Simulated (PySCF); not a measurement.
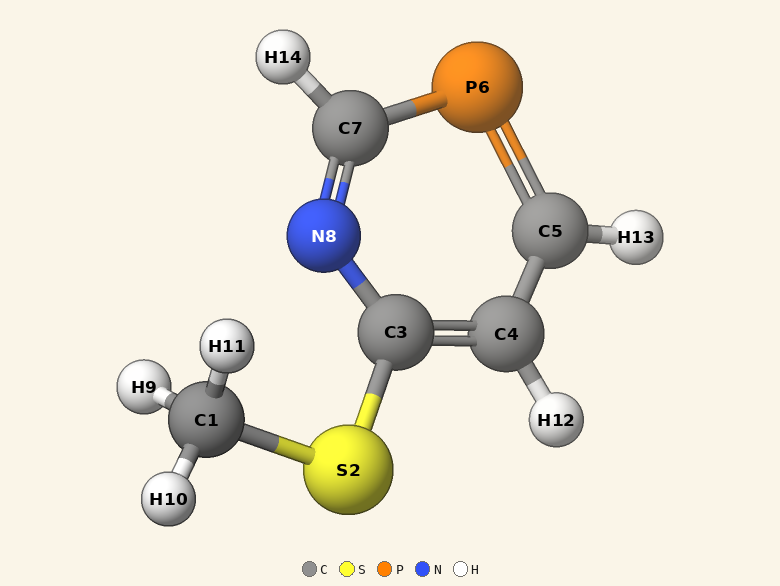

Computed geometry: GFN2-xTB optimisation. No frequency run is at hand to confirm it as a minimum. Method: B3LYP/pcJ-1 indirect spin-spin coupling, non-relativistic, gas phase (PySCF 2.14.0). Isotopes: 13C, 1H, 15N, 31P, 33S.

Give the spin–spin coupling constants of these pairs, with the number of bonds between them: P6/C7, S2/N8, C4/N8, C4/P6, P6/H12.

| pair | bonds apart | J (Hz) |
| --- | --- | --- |
| P6, C7 | 1 | −90.2 |
| S2, N8 | 2 | −1.4 |
| C4, N8 | 2 | 1.7 |
| C4, P6 | 2 | −11.7 |
| P6, H12 | 3 | 4.2 |

The geometry is semi-empirical. Around P such bond lengths and angles can be off by a tenth of an ångström or more and by several degrees, and values that hang on the shape move with them.

Time and hardware: the B3LYP/pcJ-1 indirect spin-spin coupling run behind this (14 atoms in its input) took 72 s (wall time) on one thread of Arm Neoverse V2, with a peak memory of 1.1 GiB. The host was shared, so the time is rough.
